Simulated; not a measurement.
# Calculations on CH₇BO

Part 1: Relaxation

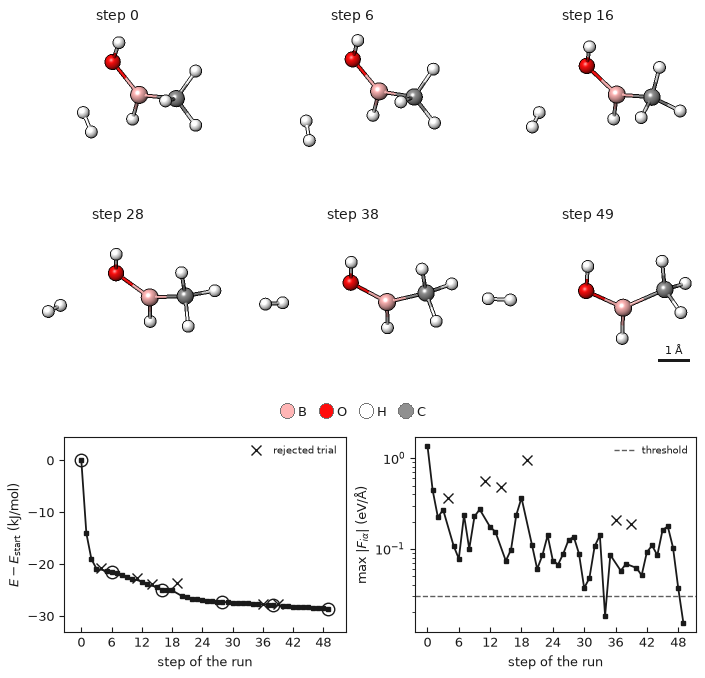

Frames of a relaxation of CH$_{7}$BO, marked on the history of the run. The picture is a ball-and-stick view, seen at a tilt.

The run was meant to prepare an end point of a later path (reaction) calculation, from a guessed geometry; whether the relaxed structure still is that end point isn't judged here.

These are results of an electronic-structure code, RKS B3LYP-D4/def2-SVP, not measurements. Set-up: no spin polarisation; force threshold 0.03 eV/Å; at most 50 steps.

### What happens along the run?

An H atom moves most after the best rigid fit: 2.63 Å. By element the largest moves are H 2.63 Å, O 1.12 Å, B 0.71 Å, C 0.69 Å. Among the contacts that change: H–H 0.717 → 0.762 Å, B–O 1.382 → 1.356 Å, C–H 1.100 → 1.105 Å, B–C 1.577 → 1.573 Å. Bond angles that change, for instance: B–C–H 110.5° → 115.1°, B–C–H 113.1° → 109.9°, H–C–H 107.7° → 105.4°. Among other motions, groups turn about B–C by about 55°. Over 43 accepted moves (49 points after the start) the energy falls by 28.5 kJ/mol. Largest force component: 1.4 eV/Å at the start, 0.015 eV/Å at the end. The line search rejected the trial steps at points 4, 11, 14, 19, 36, 39 of the run, counted from 0. The forces were under the threshold at step 34 (counted from 0), but the run went on from there. From step 0 to 6: an H atom moves most (0.75 Å), energy −21.5 kJ/mol. From step 6 to 16: H atoms move most (0.61 Å), energy −3.33 kJ/mol. From step 16 to 28: an H atom moves most (0.75 Å), energy −2.35 kJ/mol. From step 28 to 38: an H atom moves most (0.63 Å), energy −0.64 kJ/mol. From step 38 to 49: an H atom moves most (0.61 Å), energy −0.69 kJ/mol.

```csv
step,"E − E(0), kJ/mol","largest force component, eV/Å",note
0,0.00,1.3770,
1,-14.04,0.4421,
2,-19.01,0.2234,
3,-20.84,0.2704,
4,-20.71,0.3624,rejected
5,-21.26,0.1086,
6,-21.54,0.0779,
7,-21.66,0.2353,
8,-22.01,0.1000,
9,-22.38,0.2280,
10,-22.75,0.2727,
12,-23.32,0.1742,
14,-23.82,0.4876,rejected
16,-24.87,0.0983,
18,-25.03,0.3658,
20,-26.14,0.1111,
22,-26.62,0.0849,
24,-26.88,0.0745,
26,-27.14,0.0887,
28,-27.22,0.1361,
31,-27.46,0.0477,
33,-27.53,0.1411,
35,-27.68,0.0857,
37,-27.78,0.0575,
39,-27.74,0.1903,rejected
41,-28.04,0.0512,
43,-28.18,0.1090,
45,-28.29,0.1614,
47,-28.46,0.1036,
49,-28.55,0.0151,
```

Limits of the set-up: the start holds two separate molecules, 2.2 Å apart at their closest, whose relative position is a soft coordinate.

Part 2: Relaxation

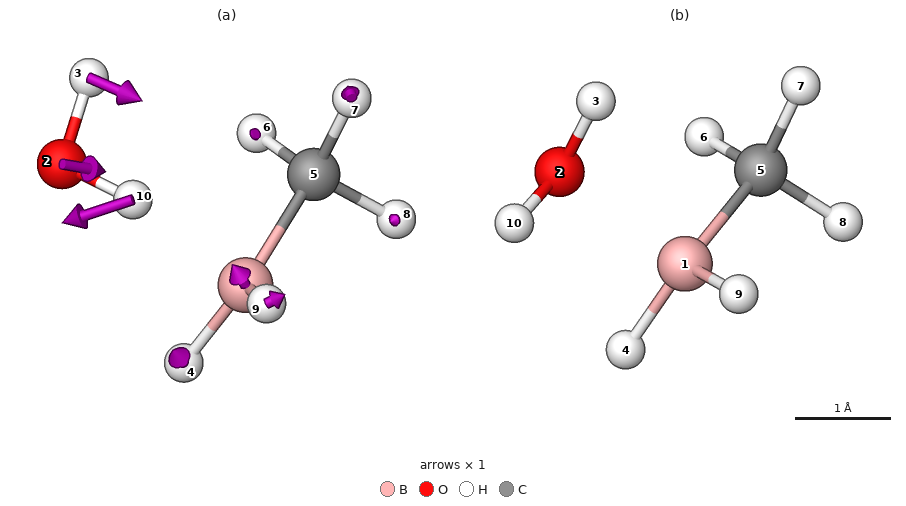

The structure of CH₇BO before (left) and after (right) a relaxation, at one scale. The purple arrows give the displacements, at their true length.

Style: ball-and-stick. Shown from a free direction.

The run was meant to prepare an end point of a later path (reaction) calculation, from a guessed geometry; whether the relaxed structure still is that end point isn't judged here.

The calculation used an electronic-structure code, RKS B3LYP-D4/def2-SVP.

Input
```yaml
crystal:
  periodic: [false, false, false]
  atoms:
    - { symbol: B, position_ang: [0.07023, 0.406148, -0.404426] }
    - { symbol: O, position_ang: [-0.055248, 0.016386, 2.163013] }
    - { symbol: H, position_ang: [-1.010719, -0.102583, 2.257374] }
    - { symbol: H, position_ang: [1.000056, -0.311359, -0.660121] }
    - { symbol: C, position_ang: [-1.383124, 0.030817, -0.844737] }
    - { symbol: H, position_ang: [-1.618327, -1.037336, -0.72505] }
    - { symbol: H, position_ang: [-2.183392, 0.640761, -0.401117] }
    - { symbol: H, position_ang: [-1.413605, 0.215549, -1.937605] }
    - { symbol: H, position_ang: [0.307097, 1.492635, 0.046379] }
    - { symbol: H, position_ang: [0.024133, 0.929782, 1.801191] }
basis:
  gaussian: { orbitals: def2-SVP }
hamiltonian:
  xc: b3lyp
  dispersion: d4
relax:
  f_tol: 0.03
  max_steps: 50
output:
  orbitals: {}
```

Run as
```bash
dft run input.yaml --threads 1 --pin off --max-ram 2048MiB --backend cpu --events-out ev --progress --plain --runs-dir out
```

Describe what moved and what it gained.

Answer. After 18 accepted moves (22 points after the start) the energy has fallen by 38.4 kJ/mol. The largest force component goes from 0.69 to 0.02 eV/Å. The line search rejected the trial steps at points 1, 12, 16, 19 of the run, counted from 0. The forces were under the threshold at step 18 (counted from 0), but the run went on from there. The largest move after the best rigid fit is that of H10, 0.83 Å. Largest moves by element: H 0.83 Å, O 0.61 Å, B 0.33 Å, C 0.08 Å. Some distances before and after: B1–O2 2.600 → 1.745 Å, B1–C5 1.564 → 1.595 Å, B1–H4 1.202 → 1.219 Å, O2–H10 0.986 → 0.970 Å. Bond angles that change, for instance: C5–B1–H9 120.4° → 116.3°, H4–B1–C5 121.0° → 116.9°, H4–B1–H9 117.9° → 114.3°.

Part 3: Path

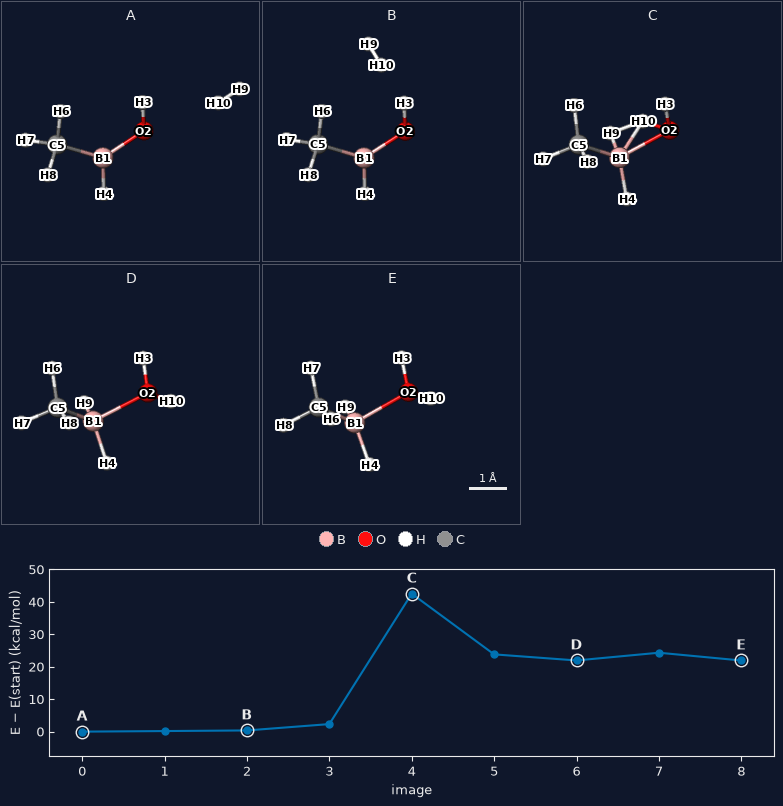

NEB run on CH7BO, made up at the start of CH$_{5}$BO and H2. Images are numbered from 0 (start) to 8 (end). Frames A to E are images 0, 2, 4, 6, 8. A ball-and-stick model, seen at a tilt.

All numbers below come from RKS B3LYP-D4/def2-SVP. Run with 7 movable images; climbing image; force threshold 0.03 eV/Å; iteration limit 60; starting path through a guess of the saddle point.

> Read off the barrier and say what moves.

The highest point, image 4, lies 42.5 kcal/mol above the start and 20.6 kcal/mol above the end; the end is at +21.9 kcal/mol relative to the start. The profile has 2 maxima (images 4, 7) with a dip at image 6 (+22.0 kcal/mol), so the process runs in steps. The path has more than one stage, and so few images may leave a stage unresolved. Breaking: H9–H10 (0.76 → 1.03 at the top → 2.49 Å). Forming: B1–H9 (4.50 → 1.38 at the top → 1.22 Å), O2–H10 (2.52 → 1.26 at the top → 0.97 Å). The band converged in 26 iterations. The largest component of the band force went from 64 to 0.024 eV/Å. The climbing image converged on the top of the path. Its vibrational analysis gives one imaginary mode (1351i cm⁻¹), as a transition state must have.

Limits of the set-up: the start holds two separate molecules, 2.5 Å apart at their closest, whose relative position is a soft coordinate.

Wall times: B3LYP-D4/def2-SVP relaxation (2 runs, 10 atoms), 29 to 59 s each; B3LYP-D4/def2-SVP vibrational analysis, 52 s; B3LYP-D4/def2-SVP path search (10 atoms), 3.5 min. They ran on one thread of Intel Xeon 6975P-C (Granite Rapids). Each time covers all that its run computed. The hosts were shared with other jobs. The program was a development build.
